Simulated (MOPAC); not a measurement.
# C2H8FNSi (SMILES CN[SiH](C)F): PM7-, part 2 of 2

MOPAC 23.2.5. Earlier steps stand in the parts before.

## Step 3: The doublet cation: a structure relaxation at PM7-

The input, run.mop:

```
PM7- UHF CHARGE=1 DISP GNORM=0.05 CYCLES=300 DOUBLET AUX(PRECISION=6) THREADS=1
job C2H8FNSi

C     -1.768472 1     0.198188 1    -0.372474 1
N     -0.560072 1    -0.315783 1    -1.048478 1
Si     1.057999 1     0.125357 1    -0.468198 1
C      1.253903 1    -0.307594 1     1.324683 1
F      1.334579 1     1.679615 1    -0.591042 1
H     -1.729956 1     0.034018 1     0.720398 1
H     -2.644093 1    -0.374004 1    -0.740010 1
H     -1.975479 1     1.269241 1    -0.551994 1
H     -0.693200 1    -0.325653 1    -2.064865 1
H      2.009275 1    -0.593466 1    -1.314375 1
H      0.581105 1     0.307295 1     1.955071 1
H      2.285127 1    -0.136701 1     1.688825 1
H      1.007500 1    -1.369202 1     1.520150 1
```

Run with:

```
$ mopac run.mop
```

run.out:

```text
MOPAC v23.2.5
PM7- CALCULATION RESULTS

 *  PM7        - The PM7 Hamiltonian to be used
 *  DOUBLET    - SPIN STATE DEFINED AS A DOUBLET
 *  UHF        - UNRESTRICTED HARTREE-FOCK CALCULATION
 *
 *
 *
 *                 CHARGE ON SYSTEM = +1
 *
 *
 *
 *  THREADS=1  - MULTI-THREADING NOT USED
 *  CYCLES=    - DO A MAXIMUM OF 300 STEPS
 *  GNORM      - EXIT WHEN GRADIENT NORM DROPS BELOW 0.050
 *  AUX        - OUTPUT AUXILIARY INFORMATION
 *  DISP       - PRINT DISPERSION AND HYDROGEN BOND ENERGIES
PM7- UHF CHARGE=1 DISP GNORM=0.05 CYCLES=300 DOUBLET AUX(PRECISION=6) THREADS=1
 job C2H8FNSi

   ATOM   CHEMICAL          X               Y               Z
  NUMBER   SYMBOL      (ANGSTROMS)     (ANGSTROMS)     (ANGSTROMS)

     1       C         -1.76847200  *   0.19818800  *  -0.37247400  *
     2       N         -0.56007200  *  -0.31578300  *  -1.04847800  *
     3      Si          1.05799900  *   0.12535700  *  -0.46819800  *
     4       C          1.25390300  *  -0.30759400  *   1.32468300  *
     5       F          1.33457900  *   1.67961500  *  -0.59104200  *
     6       H         -1.72995600  *   0.03401800  *   0.72039800  *
     7       H         -2.64409300  *  -0.37400400  *  -0.74001000  *
     8       H         -1.97547900  *   1.26924100  *  -0.55199400  *
     9       H         -0.69320000  *  -0.32565300  *  -2.06486500  *
    10       H          2.00927500  *  -0.59346600  *  -1.31437500  *
    11       H          0.58110500  *   0.30729500  *   1.95507100  *
    12       H          2.28512700  *  -0.13670100  *   1.68882500  *
    13       H          1.00750000  *  -1.36920200  *   1.52015000  *

          CARTESIAN COORDINATES

    NO.       ATOM           X           Y           Z

     1         C         -1.7685      0.1982     -0.3725
     2         N         -0.5601     -0.3158     -1.0485
     3        Si          1.0580      0.1254     -0.4682
     4         C          1.2539     -0.3076      1.3247
     5         F          1.3346      1.6796     -0.5910
     6         H         -1.7300      0.0340      0.7204
     7         H         -2.6441     -0.3740     -0.7400
     8         H         -1.9755      1.2692     -0.5520
     9         H         -0.6932     -0.3257     -2.0649
    10         H          2.0093     -0.5935     -1.3144
    11         H          0.5811      0.3073      1.9551
    12         H          2.2851     -0.1367      1.6888
    13         H          1.0075     -1.3692      1.5202

           Empirical Formula: C2 H8 N Si F  =    13 atoms

      MOLECULAR POINT GROUP   :   C1

 DOUBLET STATE CALCULATION

          UHF CALCULATION, NO. OF ALPHA ELECTRONS =   16
                           NO. OF BETA  ELECTRONS =   15

          Geometry optimization using EF

          DIAGONAL MATRIX USED AS START HESSIAN

 CYCLE:     1 TIME:   0.016 TIME LEFT:  2.00D  GRAD.:   142.330 HEAT:  78.79019
 CYCLE:     2 TIME:   0.008 TIME LEFT:  2.00D  GRAD.:   138.858 HEAT:  73.82669
 CYCLE:     3 TIME:   0.008 TIME LEFT:  2.00D  GRAD.:    53.085 HEAT:  68.02244
 CYCLE:     4 TIME:   0.016 TIME LEFT:  2.00D  GRAD.:    45.197 HEAT:  67.13418
 CYCLE:     5 TIME:   0.008 TIME LEFT:  2.00D  GRAD.:    35.888 HEAT:  66.34591
 CYCLE:     6 TIME:   0.008 TIME LEFT:  2.00D  GRAD.:    43.834 HEAT:  66.26398
 CYCLE:     7 TIME:   0.000 TIME LEFT:  2.00D  GRAD.:    27.303 HEAT:  65.77654
 CYCLE:     8 TIME:   0.008 TIME LEFT:  2.00D  GRAD.:    23.445 HEAT:  65.64172
 CYCLE:     9 TIME:   0.008 TIME LEFT:  2.00D  GRAD.:    11.229 HEAT:  65.40950
 CYCLE:    10 TIME:   0.008 TIME LEFT:  2.00D  GRAD.:     9.106 HEAT:  65.35005
 CYCLE:    11 TIME:   0.008 TIME LEFT:  2.00D  GRAD.:     5.750 HEAT:  65.28163
 CYCLE:    12 TIME:   0.008 TIME LEFT:  2.00D  GRAD.:     3.613 HEAT:  65.22040
 CYCLE:    13 TIME:   0.000 TIME LEFT:  2.00D  GRAD.:     2.893 HEAT:  65.18831
 CYCLE:    14 TIME:   0.008 TIME LEFT:  2.00D  GRAD.:     3.136 HEAT:  65.18066
 CYCLE:    15 TIME:   0.008 TIME LEFT:  2.00D  GRAD.:     2.385 HEAT:  65.16905
 CYCLE:    16 TIME:   0.008 TIME LEFT:  2.00D  GRAD.:     2.867 HEAT:  65.15162
 CYCLE:    17 TIME:   0.008 TIME LEFT:  2.00D  GRAD.:     2.728 HEAT:  65.14334
 CYCLE:    18 TIME:   0.008 TIME LEFT:  2.00D  GRAD.:     1.648 HEAT:  65.13554
 CYCLE:    19 TIME:   0.016 TIME LEFT:  2.00D  GRAD.:     1.585 HEAT:  65.12883
 CYCLE:    20 TIME:   0.008 TIME LEFT:  2.00D  GRAD.:     1.695 HEAT:  65.12417
 CYCLE:    21 TIME:   0.008 TIME LEFT:  2.00D  GRAD.:     1.514 HEAT:  65.11889
 CYCLE:    22 TIME:   0.008 TIME LEFT:  2.00D  GRAD.:     1.164 HEAT:  65.11526
 CYCLE:    23 TIME:   0.008 TIME LEFT:  2.00D  GRAD.:     0.928 HEAT:  65.11260
 CYCLE:    24 TIME:   0.008 TIME LEFT:  2.00D  GRAD.:     0.967 HEAT:  65.11046
 CYCLE:    25 TIME:   0.008 TIME LEFT:  2.00D  GRAD.:     1.036 HEAT:  65.10851
 CYCLE:    26 TIME:   0.008 TIME LEFT:  2.00D  GRAD.:     1.169 HEAT:  65.10600
 CYCLE:    27 TIME:   0.016 TIME LEFT:  2.00D  GRAD.:     1.369 HEAT:  65.10223
 CYCLE:    28 TIME:   0.008 TIME LEFT:  2.00D  GRAD.:     1.593 HEAT:  65.09633
 CYCLE:    29 TIME:   0.008 TIME LEFT:  2.00D  GRAD.:     2.221 HEAT:  65.08479
 CYCLE:    30 TIME:   0.008 TIME LEFT:  2.00D  GRAD.:     3.053 HEAT:  65.06908
 CYCLE:    31 TIME:   0.008 TIME LEFT:  2.00D  GRAD.:     4.949 HEAT:  65.02842
 CYCLE:    32 TIME:   0.016 TIME LEFT:  2.00D  GRAD.:     6.009 HEAT:  64.97745
 CYCLE:    33 TIME:   0.008 TIME LEFT:  2.00D  GRAD.:     5.745 HEAT:  64.87157
 CYCLE:    34 TIME:   0.016 TIME LEFT:  2.00D  GRAD.:     6.739 HEAT:  64.81893
 CYCLE:    35 TIME:   0.016 TIME LEFT:  2.00D  GRAD.:     7.822 HEAT:  64.80067
 CYCLE:    36 TIME:   0.008 TIME LEFT:  2.00D  GRAD.:     3.878 HEAT:  64.74113
 CYCLE:    37 TIME:   0.008 TIME LEFT:  2.00D  GRAD.:     3.744 HEAT:  64.69592
 CYCLE:    38 TIME:   0.008 TIME LEFT:  2.00D  GRAD.:     4.854 HEAT:  64.63813
 CYCLE:    39 TIME:   0.016 TIME LEFT:  2.00D  GRAD.:     6.784 HEAT:  64.55933
 CYCLE:    40 TIME:   0.008 TIME LEFT:  2.00D  GRAD.:    10.584 HEAT:  64.54793
 CYCLE:    41 TIME:   0.008 TIME LEFT:  2.00D  GRAD.:     3.402 HEAT:  64.48662
 CYCLE:    42 TIME:   0.016 TIME LEFT:  2.00D  GRAD.:     3.594 HEAT:  64.45875
 CYCLE:    43 TIME:   0.008 TIME LEFT:  2.00D  GRAD.:     8.778 HEAT:  64.44115
 CYCLE:    44 TIME:   0.008 TIME LEFT:  2.00D  GRAD.:     4.208 HEAT:  64.40370
 CYCLE:    45 TIME:   0.016 TIME LEFT:  2.00D  GRAD.:     2.338 HEAT:  64.35865
 CYCLE:    46 TIME:   0.008 TIME LEFT:  2.00D  GRAD.:     4.090 HEAT:  64.30558
 CYCLE:    47 TIME:   0.008 TIME LEFT:  2.00D  GRAD.:     3.546 HEAT:  64.28152
 CYCLE:    48 TIME:   0.008 TIME LEFT:  2.00D  GRAD.:     8.629 HEAT:  64.25928
 CYCLE:    49 TIME:   0.016 TIME LEFT:  2.00D  GRAD.:     6.745 HEAT:  64.23785
 CYCLE:    50 TIME:   0.008 TIME LEFT:  2.00D  GRAD.:     2.888 HEAT:  64.20151
 CYCLE:    51 TIME:   0.016 TIME LEFT:  2.00D  GRAD.:     2.167 HEAT:  64.18786
 CYCLE:    52 TIME:   0.008 TIME LEFT:  2.00D  GRAD.:     2.995 HEAT:  64.16757
 CYCLE:    53 TIME:   0.008 TIME LEFT:  2.00D  GRAD.:     2.899 HEAT:  64.15092
 CYCLE:    54 TIME:   0.008 TIME LEFT:  2.00D  GRAD.:     3.894 HEAT:  64.13360
 CYCLE:    55 TIME:   0.008 TIME LEFT:  2.00D  GRAD.:     2.898 HEAT:  64.12094
 CYCLE:    56 TIME:   0.016 TIME LEFT:  2.00D  GRAD.:     2.627 HEAT:  64.10918
 CYCLE:    57 TIME:   0.008 TIME LEFT:  2.00D  GRAD.:     6.242 HEAT:  64.07694
 CYCLE:    58 TIME:   0.008 TIME LEFT:  2.00D  GRAD.:     4.244 HEAT:  64.05286
 CYCLE:    59 TIME:   0.016 TIME LEFT:  2.00D  GRAD.:     2.599 HEAT:  64.01155
 CYCLE:    60 TIME:   0.016 TIME LEFT:  2.00D  GRAD.:     4.829 HEAT:  63.97220
 CYCLE:    61 TIME:   0.008 TIME LEFT:  2.00D  GRAD.:     5.450 HEAT:  63.93264
 CYCLE:    62 TIME:   0.008 TIME LEFT:  2.00D  GRAD.:     5.192 HEAT:  63.89227
 CYCLE:    63 TIME:   0.000 TIME LEFT:  2.00D  GRAD.:     4.776 HEAT:  63.87935
 CYCLE:    64 TIME:   0.008 TIME LEFT:  2.00D  GRAD.:     3.100 HEAT:  63.86780
 CYCLE:    65 TIME:   0.008 TIME LEFT:  2.00D  GRAD.:     1.170 HEAT:  63.85630
 CYCLE:    66 TIME:   0.008 TIME LEFT:  2.00D  GRAD.:     1.799 HEAT:  63.85356
 CYCLE:    67 TIME:   0.008 TIME LEFT:  2.00D  GRAD.:     1.136 HEAT:  63.85064
 CYCLE:    68 TIME:   0.008 TIME LEFT:  2.00D  GRAD.:     1.105 HEAT:  63.84518
 CYCLE:    69 TIME:   0.008 TIME LEFT:  2.00D  GRAD.:     1.163 HEAT:  63.84195
 CYCLE:    70 TIME:   0.008 TIME LEFT:  2.00D  GRAD.:     1.534 HEAT:  63.83514
 CYCLE:    71 TIME:   0.008 TIME LEFT:  2.00D  GRAD.:     1.505 HEAT:  63.83148
 CYCLE:    72 TIME:   0.008 TIME LEFT:  2.00D  GRAD.:     3.061 HEAT:  63.83108
 CYCLE:    73 TIME:   0.008 TIME LEFT:  2.00D  GRAD.:     1.899 HEAT:  63.82305
 CYCLE:    74 TIME:   0.008 TIME LEFT:  2.00D  GRAD.:     1.095 HEAT:  63.82026
 CYCLE:    75 TIME:   0.000 TIME LEFT:  2.00D  GRAD.:     0.792 HEAT:  63.81801
 CYCLE:    76 TIME:   0.008 TIME LEFT:  2.00D  GRAD.:     0.982 HEAT:  63.81690
 CYCLE:    77 TIME:   0.008 TIME LEFT:  2.00D  GRAD.:     0.848 HEAT:  63.81608
 CYCLE:    78 TIME:   0.008 TIME LEFT:  2.00D  GRAD.:     0.980 HEAT:  63.81491
 CYCLE:    79 TIME:   0.008 TIME LEFT:  2.00D  GRAD.:     1.172 HEAT:  63.81415
 CYCLE:    80 TIME:   0.008 TIME LEFT:  2.00D  GRAD.:     0.767 HEAT:  63.81335
 CYCLE:    81 TIME:   0.008 TIME LEFT:  2.00D  GRAD.:     0.600 HEAT:  63.81285
 CYCLE:    82 TIME:   0.000 TIME LEFT:  2.00D  GRAD.:     0.552 HEAT:  63.81216
 CYCLE:    83 TIME:   0.008 TIME LEFT:  2.00D  GRAD.:     0.696 HEAT:  63.81135
 CYCLE:    84 TIME:   0.008 TIME LEFT:  2.00D  GRAD.:     0.885 HEAT:  63.81013
 CYCLE:    85 TIME:   0.008 TIME LEFT:  2.00D  GRAD.:     0.965 HEAT:  63.80866
 CYCLE:    86 TIME:   0.008 TIME LEFT:  2.00D  GRAD.:     1.246 HEAT:  63.80528
 CYCLE:    87 TIME:   0.008 TIME LEFT:  2.00D  GRAD.:     1.125 HEAT:  63.80323
 CYCLE:    88 TIME:   0.016 TIME LEFT:  2.00D  GRAD.:     2.314 HEAT:  63.80102
 CYCLE:    89 TIME:   0.000 TIME LEFT:  2.00D  GRAD.:     1.309 HEAT:  63.79593
 CYCLE:    90 TIME:   0.008 TIME LEFT:  2.00D  GRAD.:     0.716 HEAT:  63.79552
 CYCLE:    91 TIME:   0.008 TIME LEFT:  2.00D  GRAD.:     0.435 HEAT:  63.79360
 CYCLE:    92 TIME:   0.008 TIME LEFT:  2.00D  GRAD.:     1.164 HEAT:  63.79183
 CYCLE:    93 TIME:   0.008 TIME LEFT:  2.00D  GRAD.:     0.416 HEAT:  63.79092
 CYCLE:    94 TIME:   0.008 TIME LEFT:  2.00D  GRAD.:     0.296 HEAT:  63.79040
 CYCLE:    95 TIME:   0.008 TIME LEFT:  2.00D  GRAD.:     0.808 HEAT:  63.79056
 CYCLE:    96 TIME:   0.008 TIME LEFT:  2.00D  GRAD.:     0.349 HEAT:  63.78946
 CYCLE:    97 TIME:   0.000 TIME LEFT:  2.00D  GRAD.:     0.293 HEAT:  63.78924
 CYCLE:    98 TIME:   0.008 TIME LEFT:  2.00D  GRAD.:     0.191 HEAT:  63.78883
 CYCLE:    99 TIME:   0.008 TIME LEFT:  2.00D  GRAD.:     0.172 HEAT:  63.78870
 CYCLE:   100 TIME:   0.008 TIME LEFT:  2.00D  GRAD.:     0.412 HEAT:  63.78862
 CYCLE:   101 TIME:   0.008 TIME LEFT:  2.00D  GRAD.:     0.261 HEAT:  63.78844
 CYCLE:   102 TIME:   0.008 TIME LEFT:  2.00D  GRAD.:     0.885 HEAT:  63.79055
 CYCLE:   103 TIME:   0.000 TIME LEFT:  2.00D  GRAD.:     0.087 HEAT:  63.78835
 CYCLE:   104 TIME:   0.008 TIME LEFT:  2.00D  GRAD.:     0.083 HEAT:  63.78858
 CYCLE:   105 TIME:   0.008 TIME LEFT:  2.00D  GRAD.:     0.053 HEAT:  63.78857
 CYCLE:   106 TIME:   0.008 TIME LEFT:  2.00D  GRAD.:     0.047 HEAT:  63.78852

     GRADIENT =  0.04655 IS LESS THAN CUTOFF =  0.05000

 -------------------------------------------------------------------------------
 PM7- UHF CHARGE=1 DISP GNORM=0.05 CYCLES=300 DOUBLET AUX(PRECISION=6) THREADS=1
 job C2H8FNSi

     GEOMETRY OPTIMISED USING EIGENVECTOR FOLLOWING (EF).
     SCF FIELD WAS ACHIEVED

                              PM7- CALCULATION

          FINAL HEAT OF FORMATION =         63.78852 KCAL/MOL =     266.89117 KJ/MOL

          TOTAL ENERGY            =     -25409.39176 KCAL/MOL = ELECTRONIC ENERGY + CORE-CORE REPULSION
          ENERGY OF ATOMS         =      25473.18028 KCAL/MOL
                              SUM =         63.78852 KCAL/MOL
          DISPERSION ENERGY       =          0.00000 KCAL/MOL
                              SUM =         63.78852 KCAL/MOL = FINAL HEAT OF FORMATION

          TOTAL ENERGY            =      -1101.85551 EV
          ELECTRONIC ENERGY       =      -3488.27263 EV
          CORE-CORE REPULSION     =       2386.41711 EV
          COSMO AREA              =        132.40 SQUARE ANGSTROMS
          COSMO VOLUME            =        123.26 CUBIC ANGSTROMS

          GRADIENT NORM           =          0.04655          =       0.01291 PER ATOM
          IONIZATION POTENTIAL    =         16.723388 EV
          ALPHA SOMO LUMO (EV)    =        -16.723 -5.541
          BETA  SOMO LUMO (EV)    =        -17.227 -7.011
          NO. OF ALPHA ELECTRONS  =         16
          NO. OF BETA  ELECTRONS  =         15
          MOLECULAR WEIGHT        =         93.1758         POINT GROUP:  C1

          MOLECULAR DIMENSIONS (Angstroms)

            Atom       Atom       Distance
            H    12    H     7     5.92065
            H    11    H    10     3.64832
            F     5    H    13     3.39247

          SCF CALCULATIONS        =        115

          WALL-CLOCK TIME         =      0.906 SECONDS
          COMPUTATION TIME        =      0.807 SECONDS

   ATOM   CHEMICAL          X               Y               Z
  NUMBER   SYMBOL      (ANGSTROMS)     (ANGSTROMS)     (ANGSTROMS)

     1       C         -1.80954970  *   0.44094087  *  -0.80071354  *
     2       N         -0.66648183  *  -0.39822070  *  -0.70515710  *
     3      Si          1.07799701  *   0.19211812  *  -0.36543085  *
     4       C          1.59338478  *  -0.53021790  *   1.21929462  *
     5       F          0.95329218  *   1.74106000  *  -0.29657305  *
     6       H         -1.94066188  *   1.13047972  *   0.08214017  *
     7       H         -2.76984871  *  -0.11343895  *  -0.92456953  *
     8       H         -1.74585831  *   1.16315377  *  -1.67046220  *
     9       H         -0.85627484  *  -1.40467739  *  -0.84338898  *
    10       H          1.84920827  *  -0.29295670  *  -1.51903623  *
    11       H          0.95032890  *  -0.21168445  *   2.07554932  *
    12       H          2.63006921  *  -0.19799611  *   1.50192569  *
    13       H          1.63971216  *  -1.64270868  *   1.25236694  *

                             CARTESIAN COORDINATES

   1    C       -1.809549704     0.440940869    -0.800713535
   2    N       -0.666481826    -0.398220697    -0.705157105
   3   Si        1.077997007     0.192118121    -0.365430846
   4    C        1.593384779    -0.530217904     1.219294623
   5    F        0.953292181     1.741059999    -0.296573047
   6    H       -1.940661880     1.130479721     0.082140173
   7    H       -2.769848707    -0.113438948    -0.924569529
   8    H       -1.745858310     1.163153772    -1.670462198
   9    H       -0.856274837    -1.404677390    -0.843388984
  10    H        1.849208270    -0.292956696    -1.519036227
  11    H        0.950328905    -0.211684446     2.075549325
  12    H        2.630069208    -0.197996113     1.501925691
  13    H        1.639712160    -1.642708684     1.252366940

           Empirical Formula: C2 H8 N Si F  =    13 atoms

      MOLECULAR POINT GROUP   :   C1

          ALPHA EIGENVALUES
 -45.55983 -42.59591 -30.19525 -29.55074 -24.03989 -22.52006 -21.68302 -20.91653
 -20.85149 -20.28169 -19.35141 -18.61135 -18.19626 -17.93256 -17.65936 -16.72339
  -5.54119  -4.08515  -3.04821  -2.51174  -0.82344  -0.54520  -0.09246   0.53889
   0.97508   1.01588   1.25792   2.22592  17.16457  17.46834  17.80367  18.34857
  18.59231

           BETA EIGENVALUES
 -45.56561 -40.67276 -30.13285 -29.12418 -23.57845 -22.12174 -21.08510 -20.86159
 -20.24252 -19.90479 -19.25672 -18.49433 -18.16489 -17.71489 -17.22728  -7.01142
  -5.21833  -4.06209  -2.92348  -1.98426  -0.57588  -0.33487   0.09949   0.60762
   0.98378   1.02059   1.35117   2.22621  17.23836  17.46783  17.82426  18.36383
  18.59621

              NET ATOMIC CHARGES AND DIPOLE CONTRIBUTIONS

  ATOM NO.   TYPE          CHARGE      No. of ELECS.   s-Pop       p-Pop       d-Pop
    1          C          -0.344081        4.3441     1.06708     3.27700
    2          N          -0.132395        5.1324     1.56504     3.56736
    3         Si           0.505684        3.4943     0.85120     2.37277     0.27035
    4          C          -0.564588        4.5646     1.04204     3.52255
    5          F          -0.268303        7.2683     1.91942     5.34888
    6          H           0.239530        0.7605     0.76047
    7          H           0.207175        0.7928     0.79283
    8          H           0.247765        0.7522     0.75224
    9          H           0.312904        0.6871     0.68710
   10          H           0.154672        0.8453     0.84533
   11          H           0.206738        0.7933     0.79326
   12          H           0.228300        0.7717     0.77170
   13          H           0.206600        0.7934     0.79340
 DIPOLE           X         Y         Z       TOTAL
 POINT-CHG.    -2.908    -4.188    -1.227     5.244
 HYBRID        -0.816     0.556     0.423     1.074
 SUM           -3.725    -3.632    -0.804     5.264

          ATOMIC ORBITAL ELECTRON POPULATIONS

     Atom    s        px        py        pz      x^2-y^2     xz        z^2       yz        xy
    1  C   1.06708   0.97060   1.10171   1.20469
    2  N   1.56504   1.23654   1.20963   1.12118
    3 Si   0.85120   0.64810   0.63787   1.08681   0.06040   0.04332   0.04803   0.05952   0.05907
    4  C   1.04204   1.21444   1.19268   1.11543
    5  F   1.91942   1.91272   1.49757   1.93859
    6  H   0.76047
    7  H   0.79283
    8  H   0.75224
    9  H   0.68710
   10  H   0.84533
   11  H   0.79326
   12  H   0.77170
   13  H   0.79340

                    (SZ)    =    0.500000
                    (S**2)  =    0.759602

          ATOMIC ORBITAL SPIN POPULATIONS

    Atom   Total    s     px     py     pz   x^2-y^2  xz     z^2    yz     xy
         Atomic
    1  C -0.0300 -0.008 -0.023 -0.025  0.026
    2  N  0.9803  0.039  0.067  0.054  0.819
    3 Si -0.0585 -0.007 -0.040 -0.004 -0.014 -0.000  0.007  0.000  0.000 -0.001
    4  C  0.0252  0.002  0.005  0.002  0.016
    5  F -0.0029 -0.000 -0.002  0.000 -0.001
    6  H  0.0486  0.049
    7  H  0.0022  0.002
    8  H  0.0617  0.062
    9  H -0.0400 -0.040
   10  H  0.0147  0.015
   11  H -0.0010 -0.001
   12  H  0.0004  0.000
   13  H -0.0008 -0.001

 *                    *
 * JOB ENDED NORMALLY *
 *                    *

 TOTAL JOB TIME:             0.91 SECONDS

 == MOPAC DONE ==
```

Run time: 0.95 s. Hardware: 1 thread of AMD EPYC 7R43 (Zen 3), shared host.

The path in brief:

```csv
step,energy from the first frame kept (eV),largest force (eV/Å)
0,0.0000,3.8483
5,-0.5432,0.9206
10,-0.5858,0.1386
15,-0.5914,0.0755
20,-0.5928,0.0283
25,-0.5934,0.0199
30,-0.5968,0.1025
35,-0.6092,0.1012
40,-0.6203,0.0854
45,-0.6281,0.0690
50,-0.6332,0.0508
55,-0.6366,0.0537
60,-0.6443,0.1477
65,-0.6477,0.0436
70,-0.6487,0.0336
75,-0.6493,0.0230
80,-0.6495,0.0168
85,-0.6498,0.0269
90,-0.6503,0.0108
95,-0.6505,0.0083
100,-0.6505,0.0050
105,-0.6505,0.0010
```

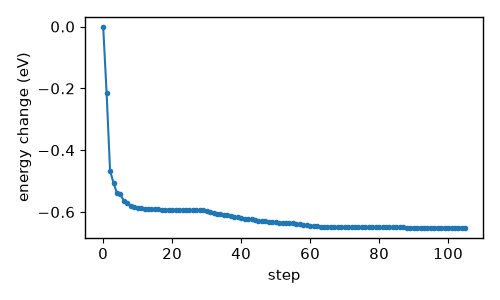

Energy along the run.

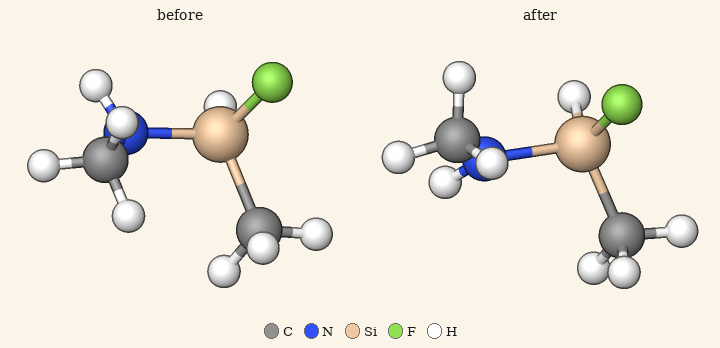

Before and after, at one scale.

After the run. Bond lengths: C1–N2 1.421 Å, N2–Si3 1.873 Å, Si3–C4 1.816 Å, Si3–F5 1.555 Å, C1–H6 1.128 Å, C1–H7 1.116 Å, C1–H8 1.132 Å, N2–H9 1.033 Å, Si3–H10 1.470 Å, C4–H11 1.117 Å, C4–H12 1.125 Å, C4–H13 1.114 Å. Some angles: C1–N2–Si3 125.1°, N2–Si3–C4 107.3°, N2–Si3–F5 104.3°, C4–Si3–F5 112.3°, C1–N2–H9 114.7°, Si3–N2–H9 120.2°, N2–C1–H6 113.7°, N2–C1–H7 114.0°, N2–C1–H8 112.5°, N2–Si3–H10 104.0°.

## Step 4: Results

What follows sums up all 2 parts.

Level: PM7-.

| quantity | value |
| --- | --- |
| run 1, PM7-: total energy at the end | -40.79013 Eh |
| run 1, PM7-: dipole moment | 1.70 D |
| run 1, PM7-: HOMO energy | -9.36 eV |
| run 1, PM7-: LUMO energy | 0.95 eV |
| run 1, PM7-: HOMO–LUMO gap | 10.31 eV |
| run 1, PM7-: heat of formation | -123.0 kcal/mol |
| doublet cation: total energy at the end | -40.49244 Eh |
| doublet cation: HOMO energy (over α and β) | -16.72 eV |
| doublet cation: LUMO energy (over α and β) | -7.01 eV |
| doublet cation: heat of formation | 63.8 kcal/mol |
| doublet cation: ⟨S²⟩ | 0.760 |
| adiabatic ionisation energy (to the doublet cation, no zero-point term) | 8.101 eV |

The adiabatic ionisation energy (to the doublet cation, no zero-point term) is 8.10 eV (782 kJ/mol). The optimisation (run 1, PM7-) took 69 steps and changed the energy by -0.180 eV. The optimisation (doublet cation) took 105 steps and changed the energy by -0.651 eV.
